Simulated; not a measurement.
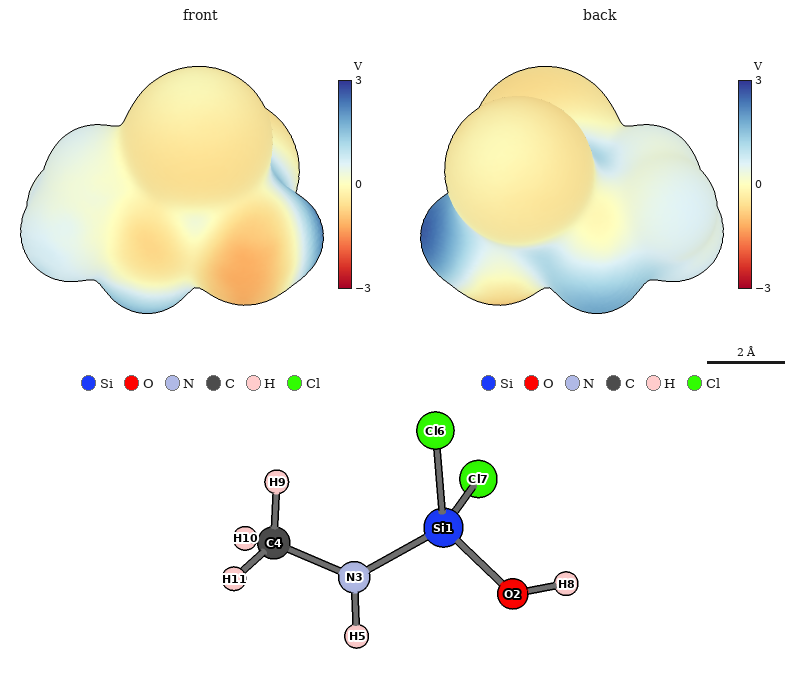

Figure 1: CH$_{5}$Cl$_{2}$NOSi. The electrostatic potential painted on the density surface at 0.002 e/bohr³, seen from the front and from behind; red is negative and blue positive. The bare structure is drawn below in the same view.

Computed with UKS BLYP-D4/def2-SVP.

The calculation's input:

```
crystal:
  periodic: [false, false, false]
  atoms:
    - { symbol: Si, position_ang: [0.652827, 0.879318, 0.249909] }
    - { symbol: O, position_ang: [2.281278, 0.323282, 0.126419] }
    - { symbol: "N", position_ang: [-0.096778, -0.496477, -0.40739] }
    - { symbol: C, position_ang: [-1.445593, -1.031505, -0.254689] }
    - { symbol: H, position_ang: [0.672612, -1.156554, -0.552019] }
    - { symbol: Cl, position_ang: [0.06791, 1.303443, 2.204855] }
    - { symbol: Cl, position_ang: [0.396018, 2.652557, -0.814691] }
    - { symbol: H, position_ang: [2.947277, 1.039161, 0.126455] }
    - { symbol: H, position_ang: [-2.19087, -0.218183, -0.355285] }
    - { symbol: H, position_ang: [-1.662853, -1.771435, -1.051906] }
    - { symbol: H, position_ang: [-1.621728, -1.523708, 0.728343] }
magnetization:
  spin_polarized: true
basis:
  gaussian: { orbitals: def2-SVP }
hamiltonian:
  xc: blyp
  dispersion: d4
relax:
  f_tol: 0.03
  max_steps: 50
output:
  orbitals: {}
```

Command:

```sh
dft run input.yaml --threads 4 --pin off --max-ram 5120MiB --backend cpu --events-out ev --progress --plain --runs-dir out
```

The fields are those of the run's last geometry, not of the input's.

**Where is the surface potential most negative and most positive?**

The most negative region (about −1.2 V) lies over O2, the most positive (about +2.5 V) over H8. O2 is a likely acceptor of a hydrogen bond.

Run time: the BLYP-D4/def2-SVP relaxation behind this (11 atoms in its input) needed 1.7 min (wall time) on 4 threads of Arm Neoverse N1, with a peak memory of 0.22 GiB. The host was shared, and the program was a development build.
